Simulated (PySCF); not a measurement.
C₅H₇NO₂Si

Input file:

```
{"job": {"kind": "uv", "xc": "B3LYP", "basis": "def2-SVPD", "nstates": 8, "ntriplets": 3}, "charge": 0, "multiplicity": 1}
N     -1.966876     0.011230     2.233543
C     -1.661334    -0.087053     1.136100
C     -1.272401    -0.197809    -0.243707
C     -0.403880    -1.459897    -0.464416
O      0.814760    -1.390935     0.205452
Si     1.807634    -0.105602     0.242863
C      0.617004     1.411107     0.226759
C     -0.446678     1.012341    -0.715965
O     -0.610644     1.464124    -1.821474
H     -2.170187    -0.283920    -0.865907
H     -0.235265    -1.575712    -1.541930
H     -0.933782    -2.342747    -0.090156
H      2.492213    -0.284540     1.507215
H      2.650617    -0.033139    -0.949623
H      1.095828     2.330493    -0.099924
H      0.215392     1.541004     1.229758
```

Launched as:

```sh
OMP_NUM_THREADS=1 python probes_run.py task.json out
```

Geometry: GFN2-xTB.

These are results of B3LYP/def2-SVPD, SCF density, gas phase in PySCF 2.14.0, not measurements.

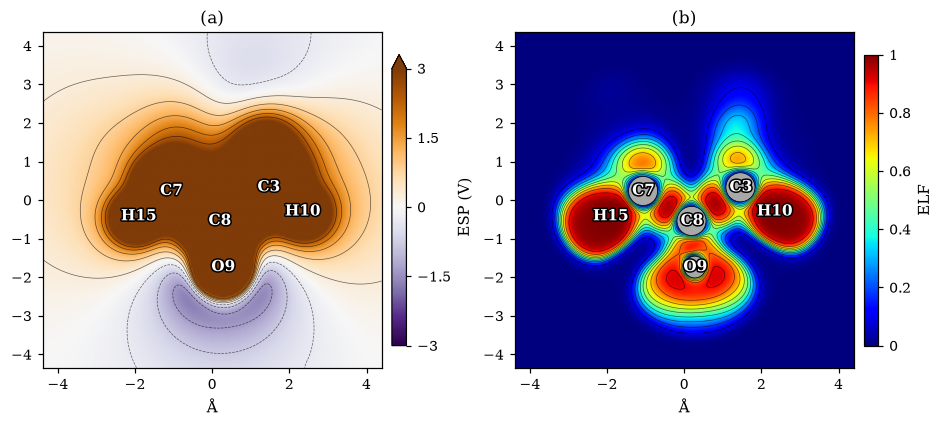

Figure 1. (a) molecular electrostatic potential; (b) electron localisation function on the plane of atoms C3, C8 and C7. Grey discs cover the atomic cores in the ELF map.

> Read the bonding off the picture.

The section cuts through C, O and H sites. C–O (1.21 Å): the ELF peaks at about 0.90 between the atoms (a multiple bond). C–H (1.09 Å): the ELF climbs to about 1 towards the hydrogen, as it does in any bond to H (a covalent bond by its length). The ELF also peaks beside O9, away from the bonds: lone-pair regions. In this plane, outside the dense part of the molecule, the potential is most negative (−1.6 V) near O9.

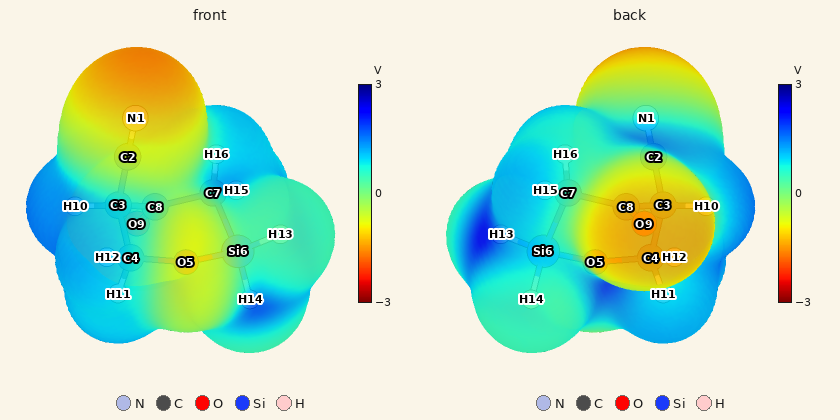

Figure 2. The molecular electrostatic potential painted on the density surface at 0.002 e/bohr³, seen from the front and from behind; red is negative and blue positive.

> Describe the electrostatic potential map.

The most negative region (about −1.6 V) lies over N1, the most positive (about +2.1 V) over Si6. N1 is a likely acceptor of a hydrogen bond.

> What dipole moment does the calculation give?

Its dipole moment is 2.34 D.

The TDDFT B3LYP/def2-SVPD run behind this (16 atoms in its input) took 2.6 min (wall time) on one thread of Intel Xeon at 2.5 GHz, with a peak memory of 0.99 GiB. The host was shared, so the time is rough.
